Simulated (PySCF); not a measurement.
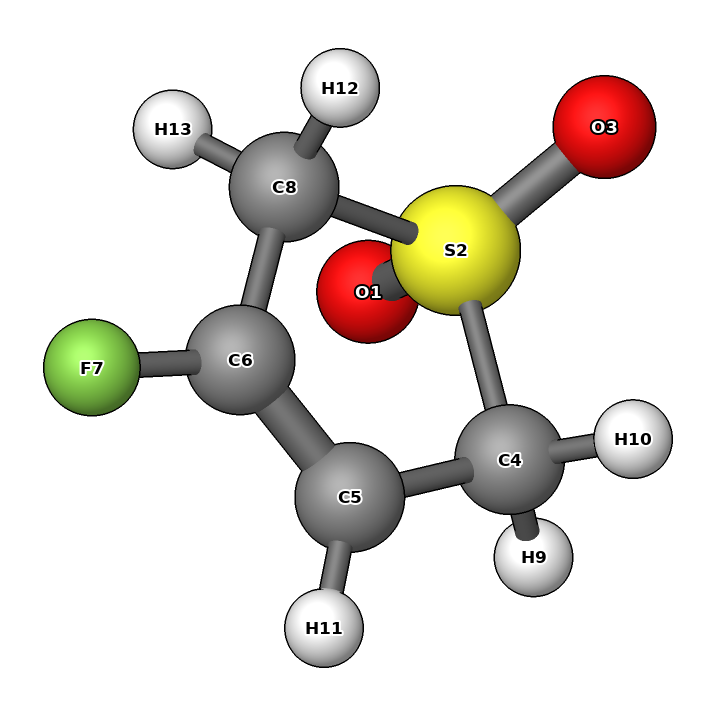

The thickness of each stick grows with its Mayer bond order. The geometry was computed by an optimisation with PBE0-D3(BJ)/def2-SVP. No frequency run is at hand to confirm it as a minimum. Level of theory: PBE0/pcSseg-1 in dimethylsulfoxide (IEF-PCM) (PySCF 2.14.0).

Which bond has the highest Mayer bond order?

C5–C6, 1.84, at a length of 1.335 Å.

List the Mayer bond orders of O1–S2, S2–O3, S2–C4, S2–C8, C4–C5, C4–H9, C4–H10, C5–C6, C5–H11, C6–F7, C6–C8, C8–H12, C8–H13.

| bond | Mayer order | length (Å) |
| --- | --- | --- |
| O1–S2 | 1.68 | 1.456 |
| S2–O3 | 1.69 | 1.455 |
| S2–C4 | 0.86 | 1.823 |
| S2–C8 | 0.85 | 1.823 |
| C4–C5 | 1.00 | 1.493 |
| C4–H9 | 0.91 | 1.101 |
| C4–H10 | 0.90 | 1.102 |
| C5–C6 | 1.84 | 1.335 |
| C5–H11 | 0.94 | 1.091 |
| C6–F7 | 0.96 | 1.323 |
| C6–C8 | 1.03 | 1.488 |
| C8–H12 | 0.89 | 1.101 |
| C8–H13 | 0.90 | 1.100 |

Cost: the PBE0/pcSseg-1 NMR shielding run behind this (13 atoms in its input) took 24 s of wall time on one thread of Arm Neoverse V1, with a peak memory of 0.9 GiB. The host was shared with other jobs.
